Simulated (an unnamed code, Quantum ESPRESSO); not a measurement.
# Band line-up of the CuI/GaSb(110) superlattice, 5 + 5 layers, a = 6.027 Å, part 2 of 8

Wanted: the band alignment of the CuI/GaSb(110) superlattice, 5 + 5 layers, a = 6.027 Å.

Quantum ESPRESSO 7.5; plane-wave DFT, LDA, GBRV ultrasoft pseudopotentials; cross-check by the unnamed code with PAW datasets.

So far: Set-up; The superlattice in the unnamed code, atoms held.

## (3) SCF with pw.x of bulk CuI

Each bulk is run alone at the common lattice constant, to place its band edges against its own mean potential.

Level of this step: plane-wave DFT, LDA, GBRV ultrasoft pseudopotentials (Quantum ESPRESSO 7.5).

System of this step: CuI, zinc blende at a = 6.027 Å. It takes space group F-43m (No. 216, cubic). The conventional cell has a = 6.027 Å, b = 6.027 Å, c = 6.027 Å, α = 90.00°, β = 90.00°, γ = 90.00°. Nearest to Cu lie 4 I at 2.61 Å. Nearest to I lie 4 Cu at 2.61 Å. Farther neighbours and most contacts between anions are not listed.

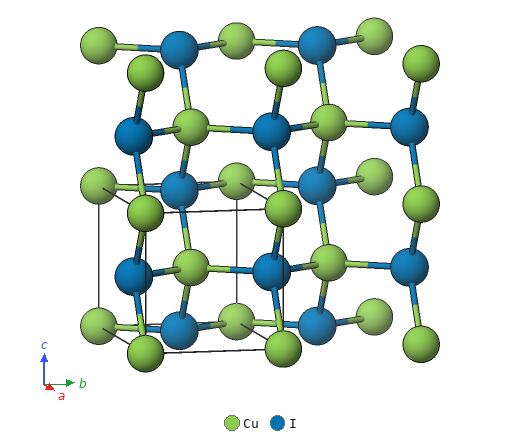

The cell of this step (copper green, iodine blue). 1×2×2 cells are drawn. Some periodic images of atoms are drawn too.

a.in reads:

```
&control
  prefix = 'a'
  outdir = './out'
  pseudo_dir = './pseudo'
  calculation = 'scf'
  tprnfor = .true.
/
&system
  ibrav = 0
  nat = 4
  ntyp = 2
  ecutwfc = 40
  ecutrho = 200
  occupations = 'smearing'
  smearing = 'fd'
  degauss = 0.002
/
&electrons
  conv_thr = 1e-07
  mixing_beta = 0.5
  electron_maxstep = 120
/
ATOMIC_SPECIES
  Cu  63.5460  cu_lda_v1.2.uspp.F.UPF
  I   126.9045  i_lda_v1.uspp.F.UPF
CELL_PARAMETERS angstrom
  6.02700000000000 0.00000000000000 0.00000000000000
  0.00000000000000 4.26173257021132 0.00000000000000
  0.00000000000000 0.00000000000000 4.26173257021132
ATOMIC_POSITIONS crystal
  Cu  0.000000000000 0.000000000000 0.000000000000
  I   0.250000000000 0.500000000000 0.000000000000
  Cu  0.500000000000 0.500000000000 0.500000000000
  I   0.750000000000 0.000000000000 0.500000000000
K_POINTS automatic
  6 8 8 0 0 0
```

Launch:

```
> OMP_NUM_THREADS=1 mpirun -n 4 pw.x -nk 4 -in a.in > a.out
```

Log:

```text
Program PWSCF v.7.5 starts
[citation notice left out]

     Parallel version (MPI & OpenMP), running on       4 processor cores
     Number of MPI processes:                 4
     Threads/MPI process:                     1

     MPI processes distributed on     1 nodes
[...]
Current dimensions of program PWSCF are:
     Max number of different atomic species (ntypx) = 10
     Max number of k-points (npk) =  40000
     Max angular momentum in pseudopotentials (lmaxx) =  4
     Found identity + ( -0.5000 -0.5000 -0.5000) symmetry
     This is a supercell, fractional translations are disabled
     Message from routine setup:
     using ibrav=0 with symmetry is DISCOURAGED, use correct ibrav instead

     K-points division:     npool     =       4
     Subspace diagonalization in iterative solution of the eigenvalue problem:
     a serial algorithm will be used

     G-vector sticks info
     --------------------
     sticks:   dense  smooth     PW     G-vecs:    dense   smooth      PW
     Sum        1471    1165    349                35267    25265    4185

     Using Slab Decomposition

     bravais-lattice index     =            0
     lattice parameter (alat)  =      11.3894  a.u.
     unit-cell volume          =     738.7035 (a.u.)^3
     number of atoms/cell      =            4
     number of atomic types    =            2
     number of electrons       =        52.00
     number of Kohn-Sham states=           31
     kinetic-energy cutoff     =      40.0000  Ry
     charge density cutoff     =     200.0000  Ry
     scf convergence threshold =      1.0E-07
     mixing beta               =       0.5000
     number of iterations used =            8  plain     mixing
     Exchange-correlation= SLA  PZ   NOGX NOGC
                           (   1   1   0   0   0   0   0)

     celldm(1)=  11.389379  celldm(2)=   0.000000  celldm(3)=   0.000000
     celldm(4)=   0.000000  celldm(5)=   0.000000  celldm(6)=   0.000000

     crystal axes: (cart. coord. in units of alat)
               a(1) = (   1.000000   0.000000   0.000000 )
               a(2) = (   0.000000   0.707107   0.000000 )
               a(3) = (   0.000000   0.000000   0.707107 )

     reciprocal axes: (cart. coord. in units 2 pi/alat)
               b(1) = (  1.000000  0.000000  0.000000 )
               b(2) = (  0.000000  1.414214  0.000000 )
               b(3) = (  0.000000  0.000000  1.414214 )

     PseudoPot. # 1 for Cu read from file:
     ./pseudo/cu_lda_v1.2.uspp.F.UPF
     Pseudo is Ultrasoft + core correction, Zval = 19.0
     Generated by new atomic code, or converted to UPF format
     Using radial grid of  867 points,  6 beta functions with:
                l(1) =   0
                l(2) =   0
                l(3) =   1
                l(4) =   1
                l(5) =   2
                l(6) =   2
     Q(r) pseudized with  8 coefficients,  rinner =    1.150   1.150   1.150
                                                       1.150   1.150

     PseudoPot. # 2 for I  read from file:
     ./pseudo/i_lda_v1.uspp.F.UPF
     Pseudo is Ultrasoft + core correction, Zval =  7.0
     Generated by new atomic code, or converted to UPF format
     Using radial grid of  893 points,  6 beta functions with:
                l(1) =   0
                l(2) =   0
                l(3) =   1
                l(4) =   1
                l(5) =   2
                l(6) =   2
     Q(r) pseudized with  8 coefficients,  rinner =    1.500   1.500   1.500
                                                       1.500   1.500

     atomic species   valence    mass     pseudopotential
     Cu               19.00    63.54600     Cu( 1.00)
     I                 7.00   126.90450     I ( 1.00)

      8 Sym. Ops. (no inversion) found

   Cartesian axes

     site n.     atom                  positions (alat units)
         1        Cu     tau(   1) = (   0.0000000   0.0000000   0.0000000  )
         2        I      tau(   2) = (   0.2500000   0.3535534   0.0000000  )
         3        Cu     tau(   3) = (   0.5000000   0.3535534   0.3535534  )
         4        I      tau(   4) = (   0.7500000   0.0000000   0.3535534  )

     number of k points=    60  Fermi-Dirac smearing, width (Ry)=  0.0020
                       cart. coord. in units 2pi/alat
        k(    1) = (   0.0000000   0.0000000   0.0000000), wk =   0.0052083
        k(    2) = (   0.0000000   0.0000000   0.1767767), wk =   0.0208333
        k(    3) = (   0.0000000   0.0000000   0.3535534), wk =   0.0208333
        k(    4) = (   0.0000000   0.0000000   0.5303301), wk =   0.0208333
        k(    5) = (   0.0000000   0.0000000  -0.7071068), wk =   0.0104167
        k(    6) = (   0.0000000   0.1767767   0.1767767), wk =   0.0208333
        k(    7) = (   0.0000000   0.1767767   0.3535534), wk =   0.0416667
        k(    8) = (   0.0000000   0.1767767   0.5303301), wk =   0.0416667
        k(    9) = (   0.0000000   0.1767767  -0.7071068), wk =   0.0208333
        k(   10) = (   0.0000000   0.3535534   0.3535534), wk =   0.0208333
[...]
k(   60) = (  -0.5000000  -0.7071068  -0.7071068), wk =   0.0052083

     Dense  grid:    35267 G-vectors     FFT dimensions: (  54,  40,  40)

     Smooth grid:    25265 G-vectors     FFT dimensions: (  45,  36,  36)

     Check: negative core charge=   -0.000003

     Initial potential from superposition of free atoms

     starting charge      49.9998, renormalised to      52.0000
     Starting wfcs are   34 randomized atomic wfcs

     Self-consistent Calculation

     iteration #  1     ecut=    40.00 Ry     beta= 0.50
     Davidson diagonalization with overlap
     ethr =  1.00E-02,  avg # of iterations =  4.1

     total energy              =    -935.06009475 Ry
     estimated scf accuracy    <       2.73067457 Ry

     iteration #  2     ecut=    40.00 Ry     beta= 0.50
[...]
total energy              =    -936.02959181 Ry
     estimated scf accuracy    <       4.56469499 Ry

     iteration #  3     ecut=    40.00 Ry     beta= 0.50
[...]
total energy              =    -936.33460948 Ry
     estimated scf accuracy    <       0.42811054 Ry

     iteration #  4     ecut=    40.00 Ry     beta= 0.50
[...]
total energy              =    -936.43138390 Ry
     estimated scf accuracy    <       0.26514569 Ry

     iteration #  5     ecut=    40.00 Ry     beta= 0.50
[...]
total energy              =    -936.51648997 Ry
     estimated scf accuracy    <       0.05442586 Ry

     iteration #  6     ecut=    40.00 Ry     beta= 0.50
[...]
total energy              =    -936.50891897 Ry
     estimated scf accuracy    <       0.05610374 Ry

     iteration #  7     ecut=    40.00 Ry     beta= 0.50
[...]
total energy              =    -936.50867983 Ry
     estimated scf accuracy    <       0.02185341 Ry

     iteration #  8     ecut=    40.00 Ry     beta= 0.50
[...]
total energy              =    -936.50711139 Ry
     estimated scf accuracy    <       0.01126432 Ry

     iteration #  9     ecut=    40.00 Ry     beta= 0.50
[...]
total energy              =    -936.50672940 Ry
     estimated scf accuracy    <       0.00295236 Ry

     iteration # 10     ecut=    40.00 Ry     beta= 0.50
[...]
total energy              =    -936.50732265 Ry
     estimated scf accuracy    <       0.00002489 Ry

     iteration # 11     ecut=    40.00 Ry     beta= 0.50
[...]
total energy              =    -936.50736779 Ry
     estimated scf accuracy    <       0.00001289 Ry

     iteration # 12     ecut=    40.00 Ry     beta= 0.50
[...]
total energy              =    -936.50735861 Ry
     estimated scf accuracy    <       0.00004396 Ry

     iteration # 13     ecut=    40.00 Ry     beta= 0.50
[...]
total energy              =    -936.50735629 Ry
     estimated scf accuracy    <       0.00000766 Ry

     iteration # 14     ecut=    40.00 Ry     beta= 0.50
[...]
total energy              =    -936.50736124 Ry
     estimated scf accuracy    <       0.00001881 Ry

     iteration # 15     ecut=    40.00 Ry     beta= 0.50
[...]
total energy              =    -936.50736024 Ry
     estimated scf accuracy    <       0.00000998 Ry

     iteration # 16     ecut=    40.00 Ry     beta= 0.50
[...]
total energy              =    -936.50735978 Ry
     estimated scf accuracy    <       0.00000357 Ry

     iteration # 17     ecut=    40.00 Ry     beta= 0.50
[...]
total energy              =    -936.50736012 Ry
     estimated scf accuracy    <       0.00000051 Ry

     iteration # 18     ecut=    40.00 Ry     beta= 0.50
[...]
total energy              =    -936.50736008 Ry
     estimated scf accuracy    <       0.00000032 Ry

     iteration # 19     ecut=    40.00 Ry     beta= 0.50
[...]
End of self-consistent calculation

          k = 0.0000 0.0000 0.0000 (  3179 PWs)   bands (ev):

  -104.3421-104.3419 -62.2180 -62.2179 -62.2179 -62.2178 -62.2178 -62.2178
    -7.7739  -7.0010   0.6931   2.5774   2.5774   2.6526   2.6526   2.6526
     4.3611   4.3958   4.3958   4.4533   4.4853   4.7753   4.7753   6.3802
     6.3802   6.3802   7.3526   8.9510   9.1994  11.2174  11.2175

          k = 0.0000 0.0000 0.1768 (  3138 PWs)   bands (ev):

  -104.3421-104.3419 -62.2180 -62.2179 -62.2179 -62.2178 -62.2178 -62.2178
    -7.7230  -7.0011   0.7817   2.3485   2.4591   2.5928   2.6432   2.6637
     4.3253   4.3850   4.3969   4.4453   4.4630   4.7818   4.8498   5.8864
     6.1980   6.3378   7.9596   9.1312   9.6884  11.0240  11.3155

          k = 0.0000 0.0000 0.3536 (  3144 PWs)   bands (ev):

  -104.3421-104.3419 -62.2180 -62.2179 -62.2179 -62.2178 -62.2178 -62.2178
    -7.5832  -7.0155   1.0120   1.8991   1.9914   2.5862   2.6315   2.6888
     4.2599   4.3620   4.4041   4.4213   4.5390   4.7548   5.0451   5.3316
     5.7307   6.2022   8.7752   9.3708  10.9292  10.9656  11.5921

          k = 0.0000 0.0000 0.5303 (  3146 PWs)   bands (ev):

  -104.3421-104.3419 -62.2180 -62.2179 -62.2179 -62.2178 -62.2178 -62.2178
    -7.3930  -7.0769   1.1744   1.5059   1.7594   2.4109   2.6757   2.7086
     4.2914   4.3467   4.3812   4.4202   4.6823   4.7065   4.9392   5.2246
     5.3273   5.9661   9.4224   9.6661  11.2853  11.6211  12.0082

          k = 0.0000 0.0000-0.7071 (  3128 PWs)   bands (ev):

  -104.3421-104.3419 -62.2180 -62.2179 -62.2179 -62.2178 -62.2178 -62.2178
    -7.2077  -7.2077   1.2217   1.2217   2.0840   2.0841   2.7054   2.7055
     4.3532   4.3533   4.3941   4.3942   4.7053   4.7053   4.8932   4.8933
     5.6547   5.6548   9.7722   9.7723  11.5560  11.5560  12.1151

          k = 0.0000 0.1768 0.1768 (  3143 PWs)   bands (ev):

  -104.3421-104.3419 -62.2180 -62.2179 -62.2179 -62.2178 -62.2178 -62.2178
    -7.6733  -6.9990   0.8673   2.2272   2.3143   2.5299   2.6397   2.6397
     4.3505   4.3626   4.3700   4.4089   4.4799   4.7082   4.9309   5.7576
     6.0556   6.0556   8.4452   9.6548   9.8353  10.5202  11.7966

[...]
the Fermi energy is     6.8879 ev

!    total energy              =    -936.50736004 Ry
     estimated scf accuracy    <       0.00000007 Ry
     smearing contrib. (-TS)   =      -0.00000000 Ry
     internal energy E=F+TS    =    -936.50736004 Ry

     The total energy is F=E-TS. E is the sum of the following terms:
     one-electron contribution =    -830.79110100 Ry
     hartree contribution      =     433.34104438 Ry
     xc contribution           =    -171.50287334 Ry
     ewald contribution        =    -367.55443008 Ry

     convergence has been achieved in  19 iterations

     Forces acting on atoms (cartesian axes, Ry/au):

     atom    1 type  1   force =     0.00000000    0.00000000    0.00000000
     atom    2 type  2   force =    -0.00000003    0.00000000    0.00000000
     atom    3 type  1   force =     0.00000000    0.00000000    0.00000000
     atom    4 type  2   force =     0.00000003    0.00000000    0.00000000

     Total force =     0.000000     Total SCF correction =     0.000017
     SCF correction compared to forces is large: reduce conv_thr to get better values

[...]
=------------------------------------------------------------------------------=
   JOB DONE.
=------------------------------------------------------------------------------=
```

Read from the output:

```
free energy  : -12741.8317 eV
Fermi energy : 6.888 eV
```

The run needed 19 iterations to bring the estimated error under 1e-07 Ry.

(Continued in part 3 of 8.)

[Logs are printed without paths, hosts, clocks, repeated set-up lines and the standing remarks that a program may print on its own settings, such as how far it seeks lower states.]

[Hosts, paths, dates, database ids (printed as entryN), source tags and the programs' standing remarks are cut or masked in the printed files.]

[Maps of the electrostatic potential energy from the unnamed code leave out the sawtooth potential of an applied field or a dipole correction, so their vacuum need not be flat; planar profiles and work functions include it.]
